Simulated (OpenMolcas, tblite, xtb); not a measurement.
# C2H2BCl (SMILES ClB1C=C1): methods side by side

C2H2BCl: 6 atoms, total charge 0, spin state singlet. SMILES: `ClB1C=C1`. The shape is that of a GFN2-xTB optimisation.

```xyz
6

Cl   -1.1265   -0.5950    2.1938
B    -0.3752   -0.1978    0.7288
C     0.3972    0.7142   -0.1584
C     0.0296   -0.4883   -0.6738
H     0.9331    1.5799   -0.4898
H     0.1418   -1.0130   -1.6006
```

Quantity: the dipole moment, in D. The values are calculated.

```tsv
level	kind	program	value (D)	CPU time
IPEA1-xTB	semi-empirical	tblite	2.96	-
GFN2-xTB	semi-empirical	xtb	1.97	-
GFN1-xTB	semi-empirical	tblite	1.67	-
HF/STO-3G	Hartree–Fock	OpenMolcas	2.66	2 s
HF/3-21G	Hartree–Fock	OpenMolcas	2.83	2.2 s
HF/def2-SVP	Hartree–Fock	OpenMolcas	1.85	4.4 s
HF/def2-TZVP	Hartree–Fock	OpenMolcas	1.94	39 s
BLYP/def2-SVP	GGA	OpenMolcas	1.41	19 s
PBE/pcseg-2 (RICD fitting)	GGA	OpenMolcas	1.74	45 s
B3LYP/6-31G* (spherical functions)	global hybrid	OpenMolcas	1.97	17 s
```

The values span 1.41 to 2.96 D. Sets without polarisation functions give poor dipoles. Without the sets that lack polarisation functions the rows with a basis span only 1.41 to 1.97 D. Times are those of the runs behind each value, whatever else they computed, on shared processors: orders of magnitude only.

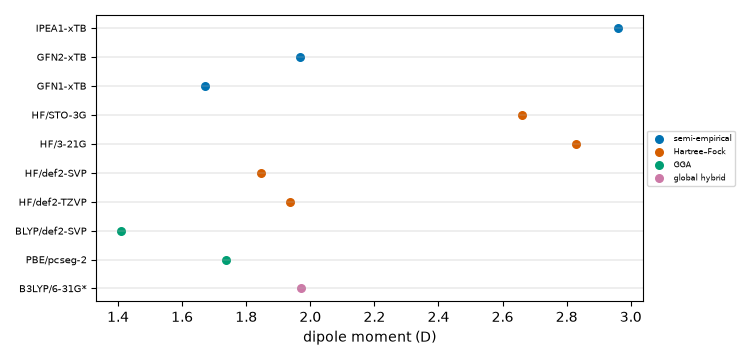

The values of the table, level by level.

Hardware used for the timed runs behind this: one thread of Arm Neoverse V1. The hosts were shared with other jobs.
